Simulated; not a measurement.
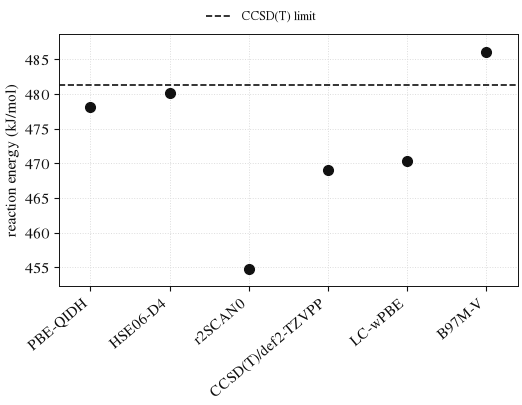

Electronic reaction energy of C₂H₇BS (CB(C)S) → CH₂ ([CH2]) [triplet] + CH₅BS (CBS) (SMILES in brackets) at several levels (functionals in def2-TZVPP unless a basis is named), isolated molecules at PBE0-D4 triple-zeta geometries, minima by their frequencies, no zero-point or thermal terms. The line is frozen-core CCSD(T) at the basis limit (MP2 extrapolated from triple and quadruple zeta, plus CCSD(T) less MP2 in a smaller set). PBE-QIDH holds a correlation term that converges slowly with the basis, so part of the distance to the limit is basis error. No dispersion term is added to PBE-QIDH, r2SCAN0 and LC-wPBE. The distance of CCSD(T)/def2-TZVPP to the limit includes basis error. The limit lies 12.2 kJ/mol from CCSD(T)/def2-TZVPP, so the line itself is uncertain by a part of that.

Question: Which level comes closest to the line (CCSD(T) limit), and which misses most?

Answer: Closest HSE06-D4 (480.2 kJ/mol), against 481.2 kJ/mol; farthest r2SCAN0 (454.8 kJ/mol).

Question: What range do the values span, the line included?

Answer: From 454.8 kJ/mol (r2SCAN0) to 486.1 kJ/mol (B97M-V).

Caveats: other spin states of the triplet species weren't compared here.
